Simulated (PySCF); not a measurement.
C6H5ClOSi (SMILES C#C[SiH2]C1=CO/C1=C/Cl)

```xyz
14

C    -1.8692    2.0202   -1.5485
C    -1.7604    1.0013   -0.9196
Si   -1.5750   -0.5736    0.0335
C     0.1006   -0.5171    0.8507
C     0.6533   -0.6036    2.0801
O     1.9847   -0.4501    1.6841
C     1.4804   -0.3509    0.3719
C     2.1714   -0.1778   -0.7416
Cl    1.3938   -0.0802   -2.2612
H    -1.9644    2.9133   -2.0971
H    -2.6000   -0.6503    1.0787
H    -1.6333   -1.7035   -0.9014
H     0.3710   -0.7388    3.1045
H     3.2463   -0.0893   -0.7563
```

Geometry: GFN2-xTB.

The calculation used PBE0/def2-SVPD, SCF density, gas phase in PySCF 2.14.0.

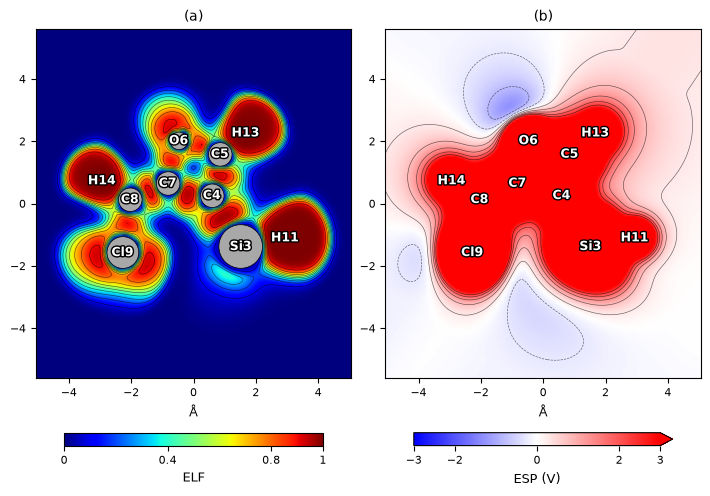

Figure 1. (a) ELF; (b) molecular electrostatic potential on the plane of atoms Si3, C4 and C5. Grey discs cover the atomic cores in the ELF map.

What does the map show?

Answer.
- The section cuts through Si, C, O, Cl and H sites.
- C–O (1.40 Å): the ELF peaks at about 0.90 between the atoms, as expected for a shared but strongly polarised pair.
- C–Cl (1.71 Å): the ELF peaks at about 0.90 between the atoms: localised, covalent bonding.
- C–Si (1.87 Å): the ELF peaks at about 0.95 between the atoms (a covalent bond).
- C–H (1.07 Å): the ELF climbs to about 1 towards the hydrogen, as it does in any bond to H (a covalent bond by its length).
- C–C (1.32 Å): the ELF peaks at about 0.95 between the atoms; a short, multiple covalent bond.
- The ELF also peaks beside Cl9 and O6, away from the bonds: lone-pair regions.
- In this plane, outside the dense part of the molecule, the potential is most negative (−1.3 V) near O6.

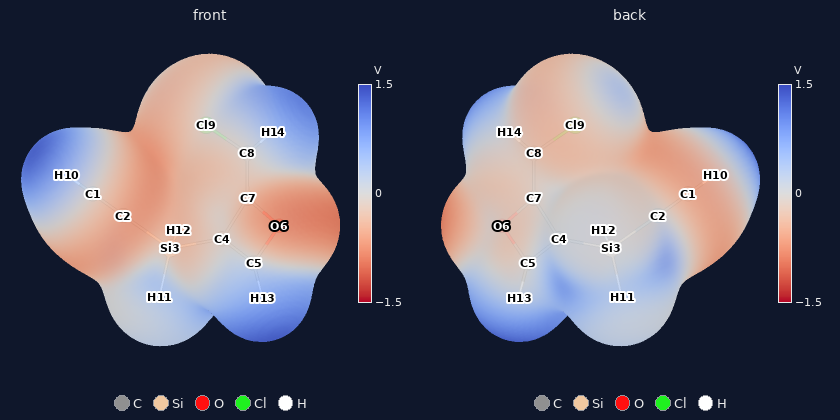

Figure 2. The molecular electrostatic potential painted on the density surface at 0.001 e/bohr³, seen from the front and from behind; the colour scale runs from red (negative) to blue (positive).

Which sites attract a positive test charge, and which a negative one?

Answer. A positive charge is drawn to the negative regions and a negative charge to the positive ones. The most negative region (about −0.9 V) lies over O6, the most positive (about +1.3 V) over H10 and H13. Cl9 shows a σ-hole: about +0.4 V at the tip opposite its bond, against about −0.4 V on its flanks.

What dipole moment does the calculation give?

Answer. Its dipole moment is 0.88 D.

Timing: the TDDFT PBE0/def2-SVPD run behind this (14 atoms in its input) took 71 s of wall time on one thread of Arm Neoverse V1, with a peak memory of 0.89 GiB. The host was shared with other jobs, which can slow a run.
